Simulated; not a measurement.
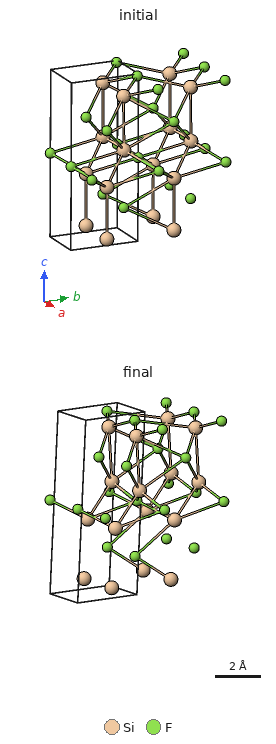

The structure of crystalline SiF (a generated structure, set up in P1) (coarse preliminary run) before (top) and after (bottom) a relaxation, at one scale.

The picture is a ball-and-stick view of the cell of the calculation, repeated 2 × 2 × 1 with one cell outlined, seen slightly off an axis.

Theory: DFT PBE, scalar-relativistic, plane waves, PAW. (plane-wave cutoff 420 eV; k-point mesh 6 × 6 × 4; occupations gaussian; smearing width 0.2 eV; no spin polarisation; cell and atoms relaxed; force threshold 0.025 eV/Å; at most 60 steps)

Summarise the run.

Answer. The run was cut off at its time limit before the relaxation converged, so the last structure is only a point on the way. Over 4 geometry steps the energy falls by 223 meV per atom. The largest force component goes from 0.97 to 1.3 eV/Å. Pressure: −0.68 GPa at the start and −0.13 GPa at the end. The largest move relative to the cell is that of an F atom, 0.52 Å roughly along [0 −3 −1]. By element the largest moves are F 0.52 Å, Si 0.49 Å. Cell: a 4.132 → 4.181 Å (+1.2 %), b 4.063 → 3.566 Å (−12.2 %), c 7.698 → 8.469 Å (+10.0 %), α 90.5° → 89.7°, β 88.9° → 83.8°, γ 118.4° → 113.7°. Volume +1.0 %. Among the contacts that change: Si–Si 2.850 → 3.905 Å, F–Si 2.558 → 1.940 Å, F–Si 2.476 → 3.051 Å, F–Si 2.672 → 2.225 Å. Among the angles between lasting bonds that change: Si–Si–Si 120.1° → 131.2°, Si–Si–Si 120.7° → 129.6°. The space group stays P1 (No. 1).

Time and hardware: the PBE cell relaxation behind this (8 atoms in its input) was stopped at its time limit after 2.8 min of wall time on one thread of AMD EPYC 7R43 (Zen 3), with a peak memory of 0.53 GiB. The command was `dft run input.yaml --threads 1 --pin off --max-ram 2048MiB --backend cpu --events-out ev --progress --plain --runs-dir out`. The host was shared, and the program was a development build.
